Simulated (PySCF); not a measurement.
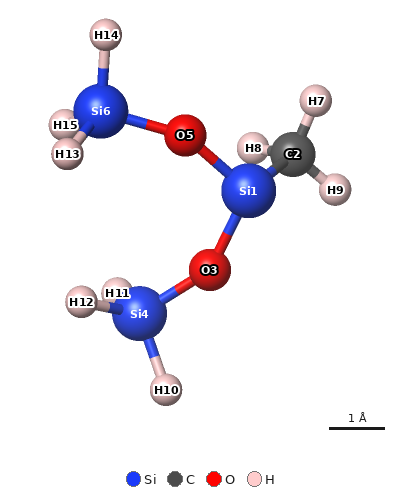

*The starting structure (ball-and-stick view, seen at a tilt; atoms are numbered from 1 in the order of the input).*

# Run report: CH9O2Si3, geometry relaxation (part 1 of 2)

- system: CH9O2Si3, multiplicity 2, SMILES C[Si](O[SiH3])O[SiH3]
- method: PBE0-D3(BJ)/def2-SVP geometry optimisation, gas phase (PySCF 2.14.0)

## Input file
```
{"job": {"xc": "PBE0", "basis": "def2-SVP", "d3": "d3bj", "grid": 2, "kind": "geom", "shake": 0.01}, "charge": 0, "multiplicity": 2}
Si     0.254714    -1.333846     0.363793
C      0.947507    -1.843180    -1.323780
O     -1.308054    -0.775510     0.139497
Si    -2.296743     0.451504    -0.074367
O      1.141530    -0.103780     0.942171
Si     1.391745     1.477831     1.263392
H      1.996861    -2.150986    -1.220375
H      0.930493    -0.996468    -2.022258
H      0.387683    -2.655299    -1.729072
H     -3.628789    -0.223753    -0.053729
H     -2.045157     1.078150    -1.350932
H     -2.171056     1.410464     1.027825
H      0.581063     1.838866     2.436175
H      2.818498     1.537088     1.508796
H      0.988780     2.263546     0.107535
```

The first line tells a small driver script what to run in PySCF; the rest is the geometry in Å.

Run as:
```bash
OMP_NUM_THREADS=1 python <driver script> task.json out
```

## What the program printed
```
step   0  E = -1061.55413004  max force = 0.043106
step   1  E = -1061.56567038  max force = 0.004708
step   2  E = -1061.56589674  max force = 0.001578
step   3  E = -1061.56599327  max force = 0.001545
step   4  E = -1061.56611236  max force = 0.004185
step   5  E = -1061.56619717  max force = 0.002848
step   6  E = -1061.56646262  max force = 0.002321
step   7  E = -1061.56669709  max force = 0.005718
step   8  E = -1061.56691146  max force = 0.007854
step   9  E = -1061.56716915  max force = 0.004543
step  10  E = -1061.56729800  max force = 0.001188
step  11  E = -1061.56732475  max force = 0.000915
step  12  E = -1061.56737093  max force = 0.001183
step  13  E = -1061.56739149  max force = 0.000944
step  14  E = -1061.56741180  max force = 0.000531
step  15  E = -1061.56745017  max force = 0.000650
step  16  E = -1061.56747397  max force = 0.000894
step  17  E = -1061.56749262  max force = 0.000833
step  18  E = -1061.56750252  max force = 0.000572
step  19  E = -1061.56751954  max force = 0.000663
step  20  E = -1061.56753930  max force = 0.000761
step  21  E = -1061.56755399  max force = 0.000512
step  22  E = -1061.56756274  max force = 0.000373
optimisation converged
```

## Trajectory as extended XYZ (Å, eV, eV/Å), 23 frames, from step=0 to step=22
```
15
Properties=species:S:1:pos:R:3:forces:R:3 step=0 energy=-28886.35921
Si    0.2547   -1.3338    0.3638   -0.7245  -0.6761  -0.7163
C     0.9475   -1.8432   -1.3238    0.6389   0.7803   0.7913
O    -1.3080   -0.7755    0.1395    2.2166  -1.9952   0.3568
Si   -2.2967    0.4515   -0.0744   -1.8849   0.2962   0.2348
O     1.1415   -0.1038    0.9422    0.3037  -0.2752   0.0863
Si    1.3918    1.4778    1.2634   -0.1467  -0.2521   0.3386
H     1.9969   -2.1510   -1.2204    0.0526  -0.0906   0.0605
H     0.9305   -0.9965   -2.0223   -0.1517   0.1747  -0.0482
H     0.3877   -2.6553   -1.7291   -0.6472  -0.9218  -0.5238
H    -3.6288   -0.2238   -0.0537   -0.2675   0.4478  -0.0680
H    -2.0452    1.0781   -1.3509    0.0961   0.6203  -0.8608
H    -2.1711    1.4105    1.0278   -0.0088   0.5157   0.3308
H     0.5811    1.8389    2.4362   -0.1143   0.3192   0.3550
H     2.8185    1.5371    1.5088    0.7970   0.4712   0.2273
H     0.9888    2.2635    0.1075   -0.1593   0.5857  -0.5641
15
Properties=species:S:1:pos:R:3:forces:R:3 step=1 energy=-28886.67324
Si    0.2546   -1.3626    0.3417    0.1947  -0.0109   0.1416
C     0.9655   -1.9086   -1.3085   -0.0107   0.0073  -0.0257
O    -1.2914   -0.8207    0.1151   -0.2421   0.0221  -0.1179
Si   -2.3787    0.4088   -0.1061    0.0060   0.1137   0.0879
O     1.1740   -0.1139    0.9406    0.0875   0.0755  -0.0403
Si    1.4515    1.4836    1.2955   -0.1093  -0.0891  -0.0044
H     2.0101   -2.2308   -1.1948    0.0283  -0.0086   0.0258
H     0.9370   -1.0614   -2.0148   -0.0191  -0.0010   0.0114
H     0.3863   -2.7426   -1.7331   -0.0085   0.0318   0.0217
H    -3.7716   -0.1243   -0.1011    0.0588  -0.0627   0.0186
H    -2.1271    1.0922   -1.4075    0.0134   0.0094  -0.0713
H    -2.2355    1.4197    0.9878   -0.0087  -0.0229  -0.0082
H     0.6724    1.9007    2.5005    0.0038  -0.0290  -0.0168
H     2.9017    1.6983    1.5612    0.0228  -0.0609  -0.0070
H     1.0411    2.3360    0.1386   -0.0168   0.0252  -0.0155
15
Properties=species:S:1:pos:R:3:forces:R:3 step=2 energy=-28886.67940
Si    0.2560   -1.3605    0.3490    0.0167   0.0350   0.0811
C     0.9640   -1.9074   -1.2997    0.0256  -0.0235  -0.0118
O    -1.2918   -0.8125    0.1124   -0.0423  -0.0082  -0.0696
Si   -2.3725    0.4203   -0.1193   -0.0036   0.0207   0.0227
O     1.1795   -0.1119    0.9363    0.0536  -0.0048  -0.0589
Si    1.4466    1.4816    1.2980   -0.0277  -0.0182   0.0260
H     2.0085   -2.2327   -1.1847   -0.0056  -0.0008   0.0023
H     0.9344   -1.0595   -2.0048   -0.0085   0.0024   0.0122
H     0.3794   -2.7381   -1.7213   -0.0042   0.0050   0.0008
H    -3.7538   -0.1368   -0.1006   -0.0055  -0.0095   0.0058
H    -2.1279    1.0847   -1.4360    0.0044   0.0003  -0.0002
H    -2.2345    1.4403    0.9651    0.0057   0.0031  -0.0073
H     0.7063    1.8673    2.5358   -0.0053   0.0028  -0.0028
H     2.9064    1.6897    1.5160    0.0047  -0.0064  -0.0073
H     0.9892    2.3499    0.1687   -0.0080   0.0022   0.0068
15
Properties=species:S:1:pos:R:3:forces:R:3 step=3 energy=-28886.68203
Si    0.2588   -1.3576    0.3513   -0.0795   0.0284   0.0476
C     0.9645   -1.9177   -1.2939    0.0203  -0.0224   0.0091
O    -1.2893   -0.8054    0.1060    0.0515  -0.0244  -0.0454
Si   -2.3624    0.4322   -0.1353   -0.0047  -0.0172   0.0017
O     1.1869   -0.1088    0.9272    0.0457  -0.0335  -0.0688
Si    1.4362    1.4815    1.3083   -0.0048   0.0256   0.0403
H     2.0075   -2.2473   -1.1773   -0.0095   0.0017  -0.0065
H     0.9361   -1.0718   -2.0010    0.0016   0.0047   0.0027
H     0.3740   -2.7464   -1.7106   -0.0020  -0.0039  -0.0040
H    -3.7435   -0.1251   -0.0994   -0.0122   0.0158   0.0004
H    -2.1210    1.0767   -1.4635   -0.0044  -0.0017   0.0172
H    -2.2134    1.4653    0.9344    0.0047   0.0105  -0.0010
H     0.7515    1.8235    2.5899   -0.0009   0.0084   0.0035
H     2.9022    1.7108    1.4541   -0.0054   0.0127  -0.0031
H     0.9017    2.3645    0.2249   -0.0006  -0.0047   0.0064
15
Properties=species:S:1:pos:R:3:forces:R:3 step=4 energy=-28886.68527
Si    0.2656   -1.3501    0.3526   -0.2152   0.0009  -0.0136
C     0.9661   -1.9555   -1.2787    0.0005  -0.0066   0.0440
O    -1.2792   -0.7873    0.0832    0.1674  -0.0445  -0.0053
Si   -2.3289    0.4664   -0.1806   -0.0040  -0.0522  -0.0065
O     1.2060   -0.0963    0.8920    0.0484  -0.0439  -0.0784
Si    1.4021    1.4825    1.3401    0.0180   0.0888   0.0491
H     2.0044   -2.2970   -1.1560   -0.0093   0.0025  -0.0178
H     0.9448   -1.1191   -1.9969    0.0195   0.0018  -0.0127
H     0.3604   -2.7807   -1.6790    0.0029  -0.0177  -0.0099
H    -3.7165   -0.0704   -0.1028   -0.0225   0.0415  -0.0118
H    -2.0943    1.0642   -1.5326   -0.0137  -0.0054   0.0328
H    -2.1431    1.5299    0.8524   -0.0096   0.0072   0.0067
H     0.9053    1.6943    2.7315    0.0092   0.0088   0.0125
H     2.8557    1.8077    1.2691   -0.0164   0.0324   0.0132
H     0.6415    2.3859    0.4205    0.0250  -0.0135  -0.0022
15
Properties=species:S:1:pos:R:3:forces:R:3 step=5 energy=-28886.68758
Si    0.2629   -1.3452    0.3486   -0.1464  -0.0156   0.0165
C     0.9671   -1.9643   -1.2761   -0.0103   0.0017   0.0314
O    -1.2803   -0.7842    0.0751    0.1242  -0.0170  -0.0177
Si   -2.3348    0.4679   -0.1789   -0.0070  -0.0327   0.0017
O     1.2091   -0.0920    0.8831    0.0314  -0.0097  -0.0780
Si    1.4073    1.4866    1.3373    0.0067   0.0462   0.0435
H     2.0037   -2.3087   -1.1483   -0.0040   0.0015  -0.0081
H     0.9525   -1.1330   -2.0006    0.0151  -0.0011  -0.0118
H     0.3606   -2.7906   -1.6736    0.0024  -0.0106  -0.0063
H    -3.7230   -0.0711   -0.1269   -0.0106   0.0244  -0.0076
H    -2.0888    1.0906   -1.5166   -0.0078  -0.0041   0.0183
H    -2.1666    1.5151    0.8737   -0.0040   0.0029   0.0084
H     0.9234    1.6923    2.7344    0.0068   0.0033   0.0064
H     2.8584    1.8192    1.2559   -0.0092   0.0189   0.0101
H     0.6383    2.3919    0.4277    0.0127  -0.0082  -0.0066
15
Properties=species:S:1:pos:R:3:forces:R:3 step=6 energy=-28886.69480
Si    0.2530   -1.3154    0.3284    0.1098  -0.0613   0.1020
C     0.9695   -2.0322   -1.2496   -0.0408   0.0180  -0.0219
O    -1.2756   -0.7524    0.0154   -0.0582   0.0763  -0.0644
Si   -2.3422    0.5000   -0.1905   -0.0166   0.0282   0.0507
O     1.2311   -0.0562    0.8032   -0.0247   0.1194  -0.0523
Si    1.4138    1.5078    1.3305   -0.0229  -0.1020   0.0093
H     1.9942   -2.3952   -1.0882    0.0144  -0.0058   0.0228
H     0.9938   -1.2383   -2.0154   -0.0034  -0.0114   0.0000
H     0.3507   -2.8630   -1.6195    0.0043   0.0100   0.0036
H    -3.7277   -0.0430   -0.2781    0.0240  -0.0349  -0.0016
H    -2.0290    1.2487   -1.4436    0.0156   0.0063  -0.0280
H    -2.2644    1.4488    0.9618    0.0063  -0.0157   0.0065
H     1.1221    1.6073    2.7920   -0.0045  -0.0115  -0.0119
H     2.8161    1.9441    1.0786    0.0174  -0.0245  -0.0028
H     0.4843    2.4133    0.5898   -0.0208   0.0091  -0.0120
15
Properties=species:S:1:pos:R:3:forces:R:3 step=7 energy=-28886.70118
Si    0.2414   -1.2631    0.3015    0.2940  -0.0777   0.1626
C     0.9662   -2.1087   -1.2064   -0.0510   0.0142  -0.0596
O    -1.2701   -0.7004   -0.0666   -0.1839   0.1306  -0.1165
Si   -2.3662    0.5364   -0.2103   -0.0225   0.0438   0.0879
O     1.2527    0.0063    0.6858   -0.0714   0.1876  -0.0058
Si    1.4420    1.5349    1.3169   -0.0318  -0.1938  -0.0321
H     1.9760   -2.4885   -0.9980    0.0200  -0.0068   0.0419
H     1.0342   -1.3723   -2.0254   -0.0190  -0.0130   0.0073
H     0.3324   -2.9466   -1.5333    0.0040   0.0245   0.0089
H    -3.7197   -0.0197   -0.4968    0.0441  -0.0685  -0.0055
H    -1.9747    1.4514   -1.3206    0.0339   0.0234  -0.0472
H    -2.4339    1.3259    1.0571    0.0180  -0.0198   0.0020
H     1.4273    1.4940    2.8102   -0.0184  -0.0170  -0.0202
H     2.7417    2.1016    0.8603    0.0308  -0.0460  -0.0238
H     0.3407    2.4234    0.8405   -0.0469   0.0186   0.0002
15
Properties=species:S:1:pos:R:3:forces:R:3 step=8 energy=-28886.70701
Si    0.2201   -1.1550    0.2621    0.4039  -0.0303   0.1779
C     0.9491   -2.1851   -1.1219   -0.0566  -0.0063  -0.0753
O    -1.2716   -0.6107   -0.1925   -0.2449   0.1311  -0.1669
Si   -2.4425    0.5632   -0.2542   -0.0227   0.0165   0.0985
O     1.2619    0.1320    0.4938   -0.0779   0.1379   0.0617
Si    1.5363    1.5690    1.2917   -0.0565  -0.2087  -0.0888
H     1.9392   -2.5710   -0.8422    0.0166   0.0002   0.0478
H     1.0673   -1.5478   -2.0149   -0.0319  -0.0054   0.0124
H     0.2969   -3.0348   -1.3741    0.0008   0.0345   0.0085
H    -3.6915    0.0032   -0.8462    0.0561  -0.0704  -0.0111
H    -1.9860    1.7080   -1.0917    0.0441   0.0447  -0.0371
H    -2.7538    1.0644    1.1191    0.0288  -0.0093   0.0026
H     1.9758    1.3148    2.6969   -0.0324  -0.0126  -0.0143
H     2.6003    2.3359    0.5861    0.0244  -0.0450  -0.0468
H     0.2883    2.3883    1.3027   -0.0518   0.0231   0.0311
15
Properties=species:S:1:pos:R:3:forces:R:3 step=9 energy=-28886.71403
Si    0.2335   -1.1791    0.2695    0.2336   0.0045   0.1074
C     0.9512   -2.1869   -1.1359   -0.0130  -0.0138  -0.0433
O    -1.2571   -0.6188   -0.1792   -0.1666   0.0519  -0.1234
Si   -2.4101    0.5712   -0.2329   -0.0019   0.0197   0.0689
O     1.2611    0.1124    0.5163   -0.0285   0.0691   0.0311
Si    1.4981    1.5686    1.2820   -0.0294  -0.1082  -0.0466
H     1.9439   -2.5749   -0.8665    0.0065  -0.0028   0.0201
H     1.0593   -1.5369   -2.0205   -0.0217   0.0013   0.0115
H     0.2975   -3.0332   -1.3938   -0.0037   0.0204   0.0114
H    -3.6607    0.0195   -0.8279    0.0271  -0.0400  -0.0067
H    -1.9368    1.7137   -1.0678    0.0179   0.0232  -0.0169
H    -2.7089    1.0692    1.1443    0.0110  -0.0016  -0.0042
H     1.8538    1.3538    2.7166   -0.0221  -0.0043  -0.0027
H     2.6089    2.2993    0.6097    0.0116  -0.0265  -0.0252
H     0.2560    2.3965    1.2011   -0.0207   0.0070   0.0187
15
Properties=species:S:1:pos:R:3:forces:R:3 step=10 energy=-28886.71753
Si    0.2463   -1.1760    0.2669    0.0036   0.0303   0.0339
C     0.9511   -2.1998   -1.1321    0.0144  -0.0053   0.0010
O    -1.2435   -0.6094   -0.1959   -0.0114  -0.0361  -0.0611
Si   -2.3952    0.5811   -0.2230    0.0062   0.0061   0.0210
O     1.2636    0.1220    0.5008    0.0132  -0.0284  -0.0118
Si    1.4823    1.5739    1.2700   -0.0002   0.0245   0.0062
H     1.9432   -2.5906   -0.8629   -0.0041  -0.0005  -0.0071
H     1.0526   -1.5574   -2.0223   -0.0040   0.0022  -0.0005
H     0.2890   -3.0432   -1.3752   -0.0069   0.0024   0.0063
H    -3.6211    0.0383   -0.8742   -0.0036   0.0010   0.0008
H    -1.9055    1.7606   -0.9986   -0.0040  -0.0002   0.0034
H    -2.7268    1.0189    1.1668   -0.0007   0.0052  -0.0017
H     1.8370    1.3572    2.7041   -0.0050   0.0015   0.0033
H     2.5871    2.3091    0.5920   -0.0022  -0.0011   0.0015
H     0.2298    2.3896    1.1986    0.0046  -0.0016   0.0047
15
Properties=species:S:1:pos:R:3:forces:R:3 step=11 energy=-28886.71826
Si    0.2471   -1.1622    0.2616   -0.0293   0.0282   0.0189
C     0.9500   -2.2069   -1.1223    0.0112  -0.0018   0.0081
O    -1.2413   -0.6013   -0.2163    0.0172  -0.0407  -0.0470
Si   -2.4013    0.5815   -0.2277    0.0049   0.0061   0.0148
O     1.2648    0.1379    0.4794    0.0122  -0.0321  -0.0134
Si    1.4902    1.5790    1.2668    0.0020   0.0348   0.0128
H     1.9404   -2.5984   -0.8480   -0.0026  -0.0011  -0.0092
H     1.0526   -1.5765   -2.0209   -0.0006   0.0006  -0.0019
H     0.2832   -3.0500   -1.3530   -0.0046  -0.0019   0.0024
H    -3.6111    0.0469   -0.9150   -0.0055   0.0061   0.0028
H    -1.9086    1.7871   -0.9605   -0.0051  -0.0041   0.0037
H    -2.7591    0.9771    1.1681   -0.0014   0.0042   0.0007
H     1.8835    1.3420    2.6876   -0.0004   0.0013   0.0030
H     2.5703    2.3339    0.5710   -0.0033   0.0026   0.0053
H     0.2292    2.3844    1.2441    0.0054  -0.0023  -0.0009
15
Properties=species:S:1:pos:R:3:forces:R:3 step=12 energy=-28886.71952
Si    0.2478   -1.1293    0.2446   -0.0608   0.0074  -0.0029
C     0.9509   -2.2229   -1.1000   -0.0026   0.0062   0.0178
O    -1.2348   -0.5839   -0.2737    0.0493  -0.0309  -0.0241
Si   -2.4141    0.5797   -0.2362   -0.0037   0.0146   0.0107
O     1.2667    0.1746    0.4310    0.0070  -0.0169  -0.0078
Si    1.5047    1.5926    1.2579    0.0012   0.0281   0.0167
H     1.9364   -2.6164   -0.8128    0.0013  -0.0007  -0.0068
H     1.0580   -1.6223   -2.0182    0.0060  -0.0027  -0.0041
H     0.2728   -3.0643   -1.3026    0.0038  -0.0087  -0.0057
H    -3.5885    0.0801   -1.0061   -0.0062   0.0086   0.0049
H    -1.9182    1.8466   -0.8548   -0.0044  -0.0096  -0.0009
H    -2.8278    0.8631    1.1716   -0.0005  -0.0012   0.0033
H     1.9657    1.3135    2.6506    0.0079   0.0002  -0.0005
H     2.5387    2.3876    0.5380   -0.0021   0.0071   0.0091
H     0.2315    2.3757    1.3256    0.0039  -0.0015  -0.0097
```

Time and hardware: the PBE0-D3(BJ)/def2-SVP geometry optimisation behind this (15 atoms in its input) took 7.5 min on one thread of Arm Neoverse V1, with a peak memory of 0.79 GiB. The host was shared with other jobs, which can slow a run.
